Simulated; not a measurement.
# Na2F: one candidate structure

Aim: relax Na2F from this start, anti-CaC2 type (I4/mmm, No. 139), and see where it ends.

Computed with an electronic-structure code (DFT PBE, scalar-relativistic, plane waves, PAW, unless a step's input says otherwise).

4 further runs of the same task are left out: 4 set aside as unsound or not needed.

**1. Starting point**

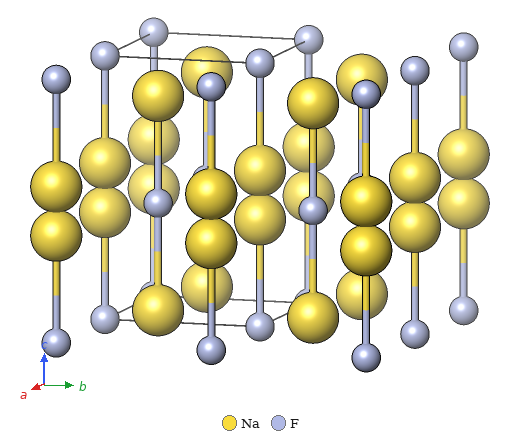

The starting structure, seen slightly off an axis (sodium yellow, fluorine light blue). 2×2×1 cells are drawn. Atoms on the faces are drawn again on the opposite ones. The cell drawn here is the conventional one.

Structure file:

```
Na F
1.0
    -2.02908    2.02908    3.32791
     2.02908   -2.02908    3.32791
     2.02908    2.02908   -3.32791
Na F
2 1
Direct
  0.59300 0.59300 0.00000
  0.40700 0.40700 0.00000
  0.00000 0.00000 0.00000
```

This is candidate A: anti-CaC2 type (I4/mmm, No. 139).

**2. A first look at the start (candidate A)**

File input.yaml:

```yaml
crystal:
  lattice:
    - [-2.0290832394, 2.0290832394, 3.3279051587]
    - [2.0290832394, -2.0290832394, 3.3279051587]
    - [2.0290832394, 2.0290832394, -3.3279051587]
  atoms:
    - { symbol: Na, position: [0.593, 0.593, 0.0] }
    - { symbol: Na, position: [0.407, 0.407, 0.0] }
    - { symbol: F, position: [0.0, 0.0, 0.0] }
basis:
  ecutwfc: 420
kpoints:
  mp_grid: { grid: [6, 6, 6] }
hamiltonian:
  xc: pbe
scf:
  occupations: { method: gaussian, width: 0.1 }
  lower_state_search: "off"
output:
  forces: true
  stress: true
  eigenvalues: true
```

Command:

```
dft run input.yaml --threads 1 --pin off --max-ram 2560MiB --backend cpu --events-out ev --progress --plain --runs-dir out
```

Standard output (excerpt; [...] marks lines left out):

```text
[...]
SCF converged after 13 iterations
Free energy (F): -3771.154580 eV
[...]
E sigma→0 (E₀):  -3771.151077 eV
Entropy (-TS):   -0.007006 eV (-2.335 meV/atom)
Fermi energy:    5.143944 eV
[...]
--- Forces (eV/Å), atoms counted from 1 ---
  atom   1  Na    -0.00000000     0.00000000    41.34256990
  atom   2  Na     0.00000000     0.00000000   -41.34256990
  atom   3  F      0.00000000     0.00000000     0.00000000
[...]
--- Stress (GPa, compression-positive) ---
       -5.300737       0.000000       0.000000
        0.000000      -5.300737      -0.000000
       -0.000000       0.000000     146.009766
  P = ⅓ Tr σ = 45.1361 GPa (451.361 kbar)
--- Band table (eV; the first three rows and the last of 30) ---
  k-point 0: bands = ["-55.4923", "-49.0640", "-27.6757", "-25.0257", "-25.0257", "-21.8397", "-21.8397", "-18.7631", "-17.9307", "-0.3206", "-0.3179", "-0.3179", "2.1734", "11.3447", "12.1641", "12.1641", "12.4991"]
[...]
```

Wall time 2.6 s (1 thread of Intel Xeon Platinum 8488C (Sapphire Rapids), shared host); peak memory 0.34 GiB.

Read-out: pressure 45.1 GPa, largest force 41.34 eV/Å, gap on this mesh none (metal). With stress or forces this large, a rough relaxation on a coarse mesh goes ahead of the careful one.

**3. Rough relaxation on the coarse mesh (candidate A)**

input.yaml, as its differences from that of step 2:

```diff
@@ -22 +22,6 @@
   eigenvalues: true
+relax:
+  adjacent_minimum: "off"
+  f_tol: 0.04
+  max_steps: 70
+  cell: { stress_tol: 0.4 }
```

Command:

```
dft run input.yaml --threads 1 --pin off --max-ram 2560MiB --backend cpu --events-out ev --progress --plain --runs-dir out
```

Standard output:

```text
Warning: RAYON_NUM_THREADS=1 ignored (pool sized by the plan → 1); use --threads N
Engine: dft, x86_64-unknown-linux-gnu
Pseudopotentials: kind: paw
Pseudopotential: Na, paw, valence charge 9, recommended cutoff 420 eV (normal), Na.paw
Pseudopotential: F, paw, valence charge 7, recommended cutoff 420 eV (normal), F.paw
Functional definition: PBE
  parameter kappa = 0.804
  parameter beta = 0.06672455060314922
  exchange = pbe_x(kappa = kappa, mu = beta*pi^2/3)
  correlation = pbe_c(beta = beta)
Crystal: 3 atoms, lattice volume = 54.806 Å³
Basis set: ecut = 420 eV, 1079 PW (Γ), exchange–correlation on 60×60×60 points (8 copies of the dense FFT grid, shifted against one another)
Bands: 17, of which v1, the nominal top of the filled ones, is band 13 counted from 1 (12 counted from 0)
Symmetry: 16 space group operations
Space group: I4/mmm (ITA 139), of the structure as read, at distance tolerance 3.8e-5 Å
k-points: 30 of 216
Non-local potential: Na, projectors of the file, l = 0: 3, l = 1: 2, l = 2: 1
Non-local potential: F, projectors of the file, l = 0: 2, l = 1: 2, l = 2: 1
PAW form: soft (Blöchl's): semilocal exchange-correlation on the pseudo side does not see the compensation charge
PAW one-centre angular grid: Na, 110 points (default); XC on 64 Gauss nodes
PAW one-centre angular grid: F, 110 points (default); XC on 64 Gauss nodes
Initial density: superposition of atomic densities (neutral atoms: chi_scale 0, normalization atom), corrected by the library's trained network
Initial wavefunctions: pseudopotential atomic-orbital guess
Functional: x = pbe(κ = 0.804, μ = 0.2195149727645171), c = pbe(β = 0.06672455060314922)
SCF iter   1: F=—  HF=-4243.700097 eV  |F-HF|=—  |Δ(HF+E_count)|=         —  Δρ=1.54e0  dr2=1.23e3  ethr=1.77e-3  ⟨swp⟩=14.2  Hψ=5432  notcnv=0
preconditioner: auto → LDOS  [metal: Δε(μ)=0.092 eV  Ē_g=10.538 eV  σ=0.100 eV  W_gap=0.48  n_scr=14 (ndim 8)  ℏωp=15.0 eV  f_vac=0.483  D(μ)=1.05/eV (n_scr^D=8)  β→1.0]
SCF iter   2: F=—  HF=-4092.823073 eV  |F-HF|=—  |Δ(HF+E_count)|=    1.51e2  Δρ=1.27e0  dr2=6.16e2  ethr=1.77e-3  ⟨swp⟩=17.0  Hψ=8763  notcnv=0  defer=23
preconditioner: auto → none  [insulator: Δε(μ)=0.418 eV  Ē_g=9.884 eV  σ=0.100 eV  W_gap=1.00  n_scr=14 (ndim 8)  ℏωp=18.1 eV  f_vac=0.241  D(μ)=0.01/eV (n_scr^D=0)  ε∞_Penn≈4.3  β→0.5]
SCF iter   3: F=—  HF=-3796.679282 eV  |F-HF|=—  |Δ(HF+E_count)|=    2.96e2  Δρ=4.13e-1  dr2=7.36e1  ethr=1.77e-3  ⟨swp⟩=9.6  Hψ=3579  notcnv=0  defer=9
SCF iter   4: F=—  HF=-3798.090244 eV  |F-HF|=—  |Δ(HF+E_count)|=    1.41e0  Δρ=5.61e-1  dr2=1.33e2  ethr=1.77e-3  ⟨swp⟩=10.1  Hψ=3091  notcnv=0  defer=18
SCF iter   5: F=—  HF=-3771.813336 eV  |F-HF|=—  |Δ(HF+E_count)|=    2.63e1  Δρ=9.99e-2  dr2=2.09e0  ethr=1.77e-3  ⟨swp⟩=6.8  Hψ=1881  notcnv=0  defer=11
SCF iter   6: F=—  HF=-3771.333740 eV  |F-HF|=—  |Δ(HF+E_count)|=   4.80e-1  Δρ=4.26e-2  dr2=8.52e-1  ethr=1.77e-3  ⟨swp⟩=4.8  Hψ=1473  notcnv=0  defer=11
SCF iter   7: F=—  HF=-3771.160547 eV  |F-HF|=—  |Δ(HF+E_count)|=   1.73e-1  Δρ=6.24e-3  dr2=3.05e-2  ethr=1.77e-3  ⟨swp⟩=2.5  Hψ=1004  notcnv=0  defer=10
SCF iter   8: F=—  HF=-3771.161520 eV  |F-HF|=—  |Δ(HF+E_count)|=   9.72e-4  Δρ=5.89e-3  dr2=2.71e-2  ethr=1.22e-4  ⟨swp⟩=2.6  Hψ=775  notcnv=0  defer=9
SCF iter   9: F=—  HF=-3771.154990 eV  |F-HF|=—  |Δ(HF+E_count)|=   6.53e-3  Δρ=2.14e-3  dr2=1.78e-3  ethr=1.09e-4  ⟨swp⟩=2.1  Hψ=720  notcnv=0  defer=9
SCF iter  10: F=—  HF=-3771.154636 eV  |F-HF|=—  |Δ(HF+E_count)|=   3.54e-4  Δρ=3.96e-4  dr2=1.31e-4  ethr=7.13e-6  ⟨swp⟩=2.0  Hψ=770  notcnv=0  defer=9
SCF iter  11: F=—  HF=-3771.154605 eV  |F-HF|=—  |Δ(HF+E_count)|=   3.14e-5  Δρ=1.42e-4  dr2=1.57e-5  ethr=5.26e-7  ⟨swp⟩=1.6  Hψ=527  notcnv=0  defer=9
SCF iter  12: F=—  HF=-3771.154580 eV  |F-HF|=—  |Δ(HF+E_count)|=   2.42e-5  Δρ=2.40e-5  dr2=5.42e-7  ethr=6.29e-8  ⟨swp⟩=2.0  Hψ=587  notcnv=0  defer=9
SCF iter  13: F=-3771.154580 eV  HF=-3771.154580 eV  |F-HF|=2.29e-9  |Δ(HF+E_count)|=   1.37e-7  Δρ=1.82e-6  dr2=2.71e-9  ethr=4.00e-10  ⟨swp⟩=9.4  Hψ=3377  notcnv=0
SCF 1 converged in 13 iterations: F = -3771.154580 eV  dr2 = 2.71e-9
relax step   1: F+E_penalty+E_count = -3771.15458033 eV  Δ(F+E_penalty+E_count) = +0.000e0 eV  max|allowed force component| = 4.134e1 eV/Å  Δτ_max = 0.0000 Å  P = +45.136 GPa  Ω = 54.806 Å³  (13 SCF iters, dr2 threshold 1.00e-7 eV, accepted)
[... from here on, the SCF cycles and remarks between the steps are left out ...]
relax step   2: F+E_penalty+E_count = -3776.44458034 eV  Δ(F+E_penalty+E_count) = -5.290e0 eV  max|allowed force component| = 2.142e1 eV/Å  Δτ_max = 0.0945 Å  P = +31.725 GPa  Ω = 48.875 Å³  energy of the carried Pulay correction = +1.062e-2 eV  (8 SCF iters, dr2 threshold 3.00e-7 eV, accepted)
relax step   3: F+E_penalty+E_count = -3779.34678033 eV  Δ(F+E_penalty+E_count) = -2.902e0 eV  max|allowed force component| = 9.325e0 eV/Å  Δτ_max = 0.0612 Å  P = +15.952 GPa  Ω = 49.195 Å³  energy of the carried Pulay correction = +1.001e-2 eV  (6 SCF iters, dr2 threshold 3.00e-7 eV, accepted)
relax step   4: F+E_penalty+E_count = -3780.59414789 eV  Δ(F+E_penalty+E_count) = -1.247e0 eV  max|allowed force component| = 4.647e0 eV/Å  Δτ_max = 0.0464 Å  P = +9.122 GPa  Ω = 49.717 Å³  energy of the carried Pulay correction = +9.038e-3 eV  (6 SCF iters, dr2 threshold 3.00e-7 eV, accepted)
relax step   5: F+E_penalty+E_count = -3781.31098465 eV  Δ(F+E_penalty+E_count) = -7.168e-1 eV  max|allowed force component| = 2.303e0 eV/Å  Δτ_max = 0.0506 Å  P = +5.394 GPa  Ω = 50.359 Å³  energy of the carried Pulay correction = +7.849e-3 eV  (6 SCF iters, dr2 threshold 3.00e-7 eV, accepted)
relax step   6: F+E_penalty+E_count = -3781.70639105 eV  Δ(F+E_penalty+E_count) = -3.954e-1 eV  max|allowed force component| = 1.003e0 eV/Å  Δτ_max = 0.0521 Å  P = +2.916 GPa  Ω = 51.074 Å³  energy of the carried Pulay correction = +6.542e-3 eV  (6 SCF iters, dr2 threshold 3.00e-7 eV, accepted)
relax step   7: F+E_penalty+E_count = -3781.87133080 eV  Δ(F+E_penalty+E_count) = -1.649e-1 eV  max|allowed force component| = 2.314e-1 eV/Å  Δτ_max = 0.0392 Å  P = +0.907 GPa  Ω = 51.481 Å³  energy of the carried Pulay correction = +5.806e-3 eV  (6 SCF iters, dr2 threshold 3.00e-7 eV, accepted)
relax step   8: F+E_penalty+E_count = -3781.91066674 eV  Δ(F+E_penalty+E_count) = -3.934e-2 eV  max|allowed force component| = 1.057e-1 eV/Å  Δτ_max = 0.0055 Å  P = -0.864 GPa  Ω = 50.887 Å³  energy of the carried Pulay correction = +6.883e-3 eV  (6 SCF iters, dr2 threshold 3.00e-7 eV, accepted)
relax step   9: F+E_penalty+E_count = -3781.93165024 eV  Δ(F+E_penalty+E_count) = -2.098e-2 eV  max|allowed force component| = 3.103e-1 eV/Å  Δτ_max = 0.0184 Å  P = -0.193 GPa  Ω = 47.616 Å³  energy of the carried Pulay correction = +1.303e-2 eV  (6 SCF iters, dr2 threshold 3.00e-7 eV, accepted)
relax step  10: F+E_penalty+E_count = -3781.94169449 eV  Δ(F+E_penalty+E_count) = -1.004e-2 eV  max|allowed force component| = 1.071e-1 eV/Å  Δτ_max = 0.0388 Å  P = -1.158 GPa  Ω = 46.867 Å³  energy of the carried Pulay correction = +1.449e-2 eV  (6 SCF iters, dr2 threshold 3.00e-7 eV, accepted)
relax step  11: F+E_penalty+E_count = -3781.94708678 eV  Δ(F+E_penalty+E_count) = -5.392e-3 eV  max|allowed force component| = 4.354e-2 eV/Å  Δτ_max = 0.0026 Å  P = +0.176 GPa  Ω = 47.015 Å³  energy of the carried Pulay correction = +1.420e-2 eV  (6 SCF iters, dr2 threshold 3.00e-7 eV, accepted)
relax step  12: F+E_penalty+E_count = -3781.94809041 eV  Δ(F+E_penalty+E_count) = -1.004e-3 eV  max|allowed force component| = 1.885e-3 eV/Å  Δτ_max = 0.0008 Å  P = +0.059 GPa  Ω = 46.795 Å³  energy of the carried Pulay correction = +1.464e-2 eV  (6 SCF iters, dr2 threshold 3.00e-7 eV, accepted)
relax step  13: F+E_penalty+E_count = -3782.27029916 eV  Δ(F+E_penalty+E_count) = -3.222e-1 eV  max|allowed force component| = 1.992e-3 eV/Å  Δτ_max = 0.0000 Å  P = +6.117 GPa  Ω = 46.795 Å³  stress off target by 1.70e1 GPa  SCF on the basis re-selected at this cell (its energy is not comparable with the rows above)  (6 SCF iters)
relax step  14: F+E_penalty+E_count = -3782.44722225 eV  Δ(F+E_penalty+E_count) = -1.769e-1 eV  max|allowed force component| = 1.796e-2 eV/Å  Δτ_max = 0.0225 Å  P = +5.887 GPa  Ω = 46.672 Å³  energy of the carried Pulay correction = +1.021e-4 eV  (6 SCF iters, dr2 threshold 3.00e-7 eV, accepted)
relax step  15: F+E_penalty+E_count = -3782.60229758 eV  Δ(F+E_penalty+E_count) = -1.551e-1 eV  max|allowed force component| = 1.412e-2 eV/Å  Δτ_max = 0.0147 Å  P = +4.226 GPa  Ω = 48.134 Å³  energy of the carried Pulay correction = -2.182e-3 eV  (6 SCF iters, dr2 threshold 3.00e-7 eV, accepted)
relax step  16: F+E_penalty+E_count = -3782.73410462 eV  Δ(F+E_penalty+E_count) = -1.318e-1 eV  max|allowed force component| = 5.036e-5 eV/Å  Δτ_max = 0.0155 Å  P = +3.259 GPa  Ω = 48.735 Å³  energy of the carried Pulay correction = -3.151e-3 eV  (6 SCF iters, dr2 threshold 3.00e-7 eV, accepted)
relax step  17: F+E_penalty+E_count = -3782.84166166 eV  Δ(F+E_penalty+E_count) = -1.076e-1 eV  max|allowed force component| = 1.216e-2 eV/Å  Δτ_max = 0.0119 Å  P = +2.588 GPa  Ω = 48.735 Å³  energy of the carried Pulay correction = -3.240e-3 eV  (6 SCF iters, dr2 threshold 3.00e-7 eV, accepted)
relax step  18: F+E_penalty+E_count = -3782.90721261 eV  Δ(F+E_penalty+E_count) = -6.555e-2 eV  max|allowed force component| = 1.559e-2 eV/Å  Δτ_max = 0.0097 Å  P = +1.131 GPa  Ω = 49.491 Å³  energy of the carried Pulay correction = -4.426e-3 eV  (6 SCF iters, dr2 threshold 3.00e-7 eV, accepted)
relax step  19: F+E_penalty+E_count = -3782.92573115 eV  Δ(F+E_penalty+E_count) = -1.852e-2 eV  max|allowed force component| = 1.204e-1 eV/Å  Δτ_max = 0.0213 Å  P = +0.727 GPa  Ω = 48.719 Å³  energy of the carried Pulay correction = -3.391e-3 eV  (6 SCF iters, dr2 threshold 3.00e-7 eV, accepted)
relax step  20: F+E_penalty+E_count = -3782.92863285 eV  Δ(F+E_penalty+E_count) = -2.902e-3 eV  max|allowed force component| = 9.883e-4 eV/Å  Δτ_max = 0.0113 Å  P = -0.186 GPa  Ω = 49.816 Å³  energy of the carried Pulay correction = -4.977e-3 eV  (6 SCF iters, dr2 threshold 3.00e-7 eV, accepted)
relax step  21: F+E_penalty+E_count = -3783.06530585 eV  Δ(F+E_penalty+E_count) = -1.367e-1 eV  max|allowed force component| = 6.102e-3 eV/Å  Δτ_max = 0.0000 Å  P = +2.818 GPa  Ω = 49.816 Å³  stress off target by 7.50e0 GPa  SCF on the basis re-selected at this cell (its energy is not comparable with the rows above)  (6 SCF iters)
relax step  22: F+E_penalty+E_count = -3783.12336837 eV  Δ(F+E_penalty+E_count) = -5.806e-2 eV  max|allowed force component| = 4.527e-3 eV/Å  Δτ_max = 0.0085 Å  P = +1.878 GPa  Ω = 51.238 Å³  energy of the carried Pulay correction = -2.373e-3 eV  (6 SCF iters, dr2 threshold 3.00e-7 eV, accepted)
relax step  23: F+E_penalty+E_count = -3783.15732009 eV  Δ(F+E_penalty+E_count) = -3.395e-2 eV  max|allowed force component| = 5.727e-3 eV/Å  Δτ_max = 0.0093 Å  P = +0.957 GPa  Ω = 52.802 Å³  energy of the carried Pulay correction = -5.773e-3 eV  (6 SCF iters, dr2 threshold 3.00e-7 eV, accepted)
relax step  24: F+E_penalty+E_count = -3783.16792259 eV  Δ(F+E_penalty+E_count) = -1.060e-2 eV  max|allowed force component| = 4.672e-2 eV/Å  Δτ_max = 0.0028 Å  P = +0.257 GPa  Ω = 53.887 Å³  energy of the carried Pulay correction = -8.727e-3 eV  (6 SCF iters, dr2 threshold 3.00e-7 eV, accepted)
relax step  25: F+E_penalty+E_count = -3783.16680331 eV  Δ(F+E_penalty+E_count) = +1.119e-3 eV  max|allowed force component| = 9.665e-3 eV/Å  Δτ_max = 0.0075 Å  P = -0.013 GPa  Ω = 54.559 Å³  energy of the carried Pulay correction = -1.082e-2 eV  (6 SCF iters, dr2 threshold 1.36e-7 eV, accepted)
relax step  26: F+E_penalty+E_count = -3783.18908023 eV  Δ(F+E_penalty+E_count) = -2.228e-2 eV  max|allowed force component| = 8.590e-3 eV/Å  Δτ_max = 0.0000 Å  P = +0.328 GPa  Ω = 54.559 Å³  stress off target by 9.99e-1 GPa  SCF on the basis re-selected at this cell (its energy is not comparable with the rows above)  (6 SCF iters)
relax step  27: F+E_penalty+E_count = -3783.19064719 eV  Δ(F+E_penalty+E_count) = -1.567e-3 eV  max|allowed force component| = 1.202e-3 eV/Å  Δτ_max = 0.0028 Å  P = +0.092 GPa  Ω = 55.142 Å³  energy of the carried Pulay correction = -8.043e-4 eV  (6 SCF iters, dr2 threshold 3.00e-7 eV, accepted)
relax step  28: F+E_penalty+E_count = -3783.19150980 eV  Δ(F+E_penalty+E_count) = -8.626e-4 eV  max|allowed force component| = 1.138e-3 eV/Å  Δτ_max = 0.0000 Å  P = +0.101 GPa  Ω = 55.142 Å³  stress off target by 2.98e-1 GPa  SCF on the basis re-selected at this cell (its energy is not comparable with the rows above)  (6 SCF iters)
basis re-selected at this cell: Δ(F+E_penalty+E_count) = -8.626e-4 eV, ΔP = +0.009 GPa vs the last step (what re-selecting the basis moved, of the pressure what is left beyond the Pulay correction that the steps carried, after the strain that the cell walked since its last selection, with what the two solves' SCF thresholds leave and, on support functions, any second-order correction that the steps lacked; it is no measure of the basis error at this ecutwfc). This SCF's stress stands 2.98e-1 GPa from its target on what of the cell is left free (relax.cell.stress_tol is 4.00e-1 GPa) and its largest allowed force component is 1.14e-3 eV/Å (relax.f_tol is 4.00e-2 eV/Å): within both
SCF converged after 6 iterations
Free energy (F): -3783.191510 eV
Harris-Foulkes:  -3783.191510 eV  (|F-HF|=0.00e0)
Internal energy: -3783.187208 eV  (E = F + TS)
E sigma→0 (E₀):  -3783.189359 eV
Entropy (-TS):   -0.004302 eV (-1.434 meV/atom)
Fermi energy:    4.456370 eV
--- Per-component energies (eV) ---
  E_band       = -486.655681
  E_kinetic    = 448.488432
  E_local      = -3387.401147  (includes V_loc(G=0)·N_el)
  E_nonlocal   = 303.543462
  E_hartree    = 1248.766674
  E_xc         = -158.563054
  E_vxc        = -203.467314  (∫ρ·V_xc dr)
  E_paw        = -726.512556  (= ΣΔE_a)
  E_vpaw       = -145.354356  (= ΣTr[D̂ρ^β])
  E_aug_tail   = 0.001897  (compensation charges beyond the density's cutoff)
  E_ewald      = -1511.510916
  E_smearing   = -0.004302  (= −TS)
  E_closure    = -0.000000  (closes the sum)
  Σ components = -3783.191510   (vs F -3783.191510, Δ=0.00e0)
--- Forces (eV/Å), atoms counted from 1 ---
  atom   1  Na    -0.00000000    -0.00000000     0.00113839
  atom   2  Na     0.00000000    -0.00000000    -0.00113839
  atom   3  F     -0.00000000    -0.00000000     0.00000000
  max |Σ_I F_I| component: 2.39e-18 eV/Å
--- Stress (GPa, compression-positive) ---
        0.002581      -0.000000       0.000000
       -0.000000       0.002581       0.000000
        0.000000       0.000000       0.297899
  P = ⅓ Tr σ = 0.1010 GPa (1.010 kbar)
--- Band table (eV; the first three rows and the last of 30) ---
  k-point 0: bands = ["-48.7414", "-48.7277", "-20.8357", "-20.6004", "-20.6004", "-20.5880", "-20.5880", "-20.5784", "-19.6462", "-1.7118", "-0.7460", "-0.7460", "1.8567", "7.4210", "7.5549", "14.8054", "15.1501"]
  k-point 1: bands = ["-48.7365", "-48.7233", "-20.7994", "-20.6593", "-20.6288", "-20.6181", "-20.6154", "-20.5741", "-19.5774", "-1.5300", "-1.2032", "-1.0277", "2.8772", "8.0674", "8.7094", "12.3949", "13.8815"]
  k-point 2: bands = ["-48.7268", "-48.7144", "-20.7433", "-20.6958", "-20.6859", "-20.6703", "-20.6703", "-20.5662", "-19.5106", "-1.6830", "-1.5512", "-1.2435", "5.5200", "9.9463", "10.0648", "11.0286", "11.6195"]
  k-point 29: bands = ["-48.7405", "-48.7286", "-20.8193", "-20.6028", "-20.6028", "-20.5986", "-20.5855", "-20.5855", "-19.6423", "-1.8297", "-0.7457", "-0.7457", "2.6892", "4.8415", "10.7511", "12.6511", "14.1154"]
--- Relaxed structure (24 steps of the walk, 24 accepted, 4 SCFs on fresh bases) ---
  F+E_penalty+E_count = -3783.19150980 eV   max|allowed force component| = 1.138e-3 eV/Å   (the final SCF, on the basis selected at the relaxed cell)
  cell:  # Å, volume = 55.1420 Å³
    - [-1.5228847421829634, 1.5228847421829634, 5.944132514211924]
    - [1.5228847421829634, -1.5228847421829634, 5.944132514211924]
    - [1.5228847421829634, 1.5228847421829634, -5.944132514211924]
  atoms:
    - { symbol: Na, position: [0.617709661934678, 0.617709661934678, -1.7144803849209471e-34] }
    - { symbol: Na, position: [0.3822903380653219, 0.3822903380653219, -1.984644725927276e-34] }
    - { symbol: F, position: [1.4714901954434897e-18, 1.4714901954434899e-18, 2.9617303038395317e-34] }
```

Run time: 49 s. Hardware: 1 thread of Intel Xeon Platinum 8488C (Sapphire Rapids), shared host; peak memory 0.41 GiB.

Relaxation path:

| step | energy from step 1 (eV/cell) | largest force component (eV/Å) | pressure (GPa) | volume (Å³) |
| --- | --- | --- | --- | --- |
| 1 | 0.0000 | 41.3426 | 45.14 | 54.81 |
| 2 | -5.2900 | 21.4164 | 31.72 | 48.87 |
| 3 | -8.1922 | 9.3255 | 15.95 | 49.19 |
| 4 | -9.4396 | 4.6468 | 9.12 | 49.72 |
| 5 | -10.1564 | 2.3031 | 5.39 | 50.36 |
| 6 | -10.5518 | 1.0027 | 2.92 | 51.07 |
| 7 | -10.7168 | 0.2314 | 0.91 | 51.48 |
| 8 | -10.7561 | 0.1057 | -0.86 | 50.89 |
| 9 | -10.7771 | 0.3103 | -0.19 | 47.62 |
| 10 | -10.7871 | 0.1071 | -1.16 | 46.87 |
| 11 | -10.7925 | 0.0435 | 0.18 | 47.01 |
| 12 | -10.7935 | 0.0019 | 0.06 | 46.80 |
| 13 | -11.1157 | 0.0020 | 6.12 | 46.80 |
| 14 | -11.2926 | 0.0180 | 5.89 | 46.67 |
| 15 | -11.4477 | 0.0141 | 4.23 | 48.13 |
| 16 | -11.5795 | 0.0001 | 3.26 | 48.74 |
| 17 | -11.6871 | 0.0122 | 2.59 | 48.74 |
| 18 | -11.7526 | 0.0156 | 1.13 | 49.49 |
| 19 | -11.7712 | 0.1204 | 0.73 | 48.72 |
| 20 | -11.7741 | 0.0010 | -0.19 | 49.82 |
| 21 | -11.9107 | 0.0061 | 2.82 | 49.82 |
| 22 | -11.9688 | 0.0045 | 1.88 | 51.24 |
| 23 | -12.0027 | 0.0057 | 0.96 | 52.80 |
| 24 | -12.0133 | 0.0467 | 0.26 | 53.89 |
| 25 | -12.0122 | 0.0097 | -0.01 | 54.56 |
| 26 | -12.0345 | 0.0086 | 0.33 | 54.56 |
| 27 | -12.0361 | 0.0012 | 0.09 | 55.14 |
| 28 | -12.0369 | 0.0011 | 0.10 | 55.14 |

Step 1 is the start. Steps 13, 21, 26, 28 each repeat the geometry before them on a plane-wave basis chosen anew, so the energy can jump there without any move. The walk judges its steps with a correction for the finite basis (Pulay term) that this column leaves out, so accepted steps can climb here and lower ones be refused.

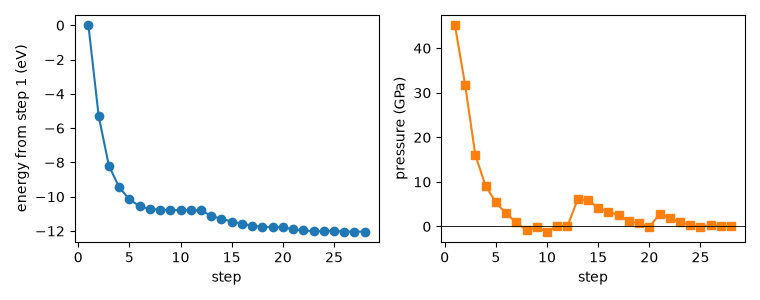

Energy and pressure along the relaxation.

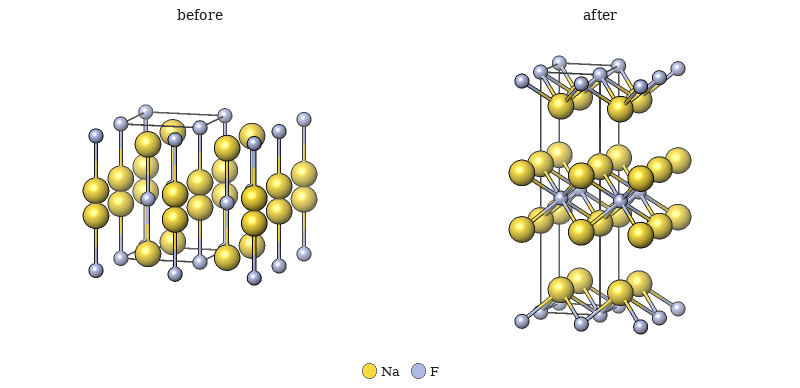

The structure before (left) and after (right) the relaxation, drawn at the same scale.

Lengths and angles in the start's conventional setting:

|  | before | after | change |
| --- | --- | --- | --- |
| a (Å) | 4.058 | 3.046 | -24.9 % |
| b (Å) | 4.058 | 3.046 | -24.9 % |
| c (Å) | 6.656 | 11.888 | +78.6 % |
| volume (Å³/atom) | 18.27 | 18.38 | +0.6 % |
| shortest distance (Å) | 1.238 | 2.568 | +107.5 % |
| space group (0.01 Å) | I4/mmm | I4/mmm | same |

The run keeps the 16 symmetry operations of the start, so it could not have lowered the symmetry.

(Continued in part 2 of 4.)
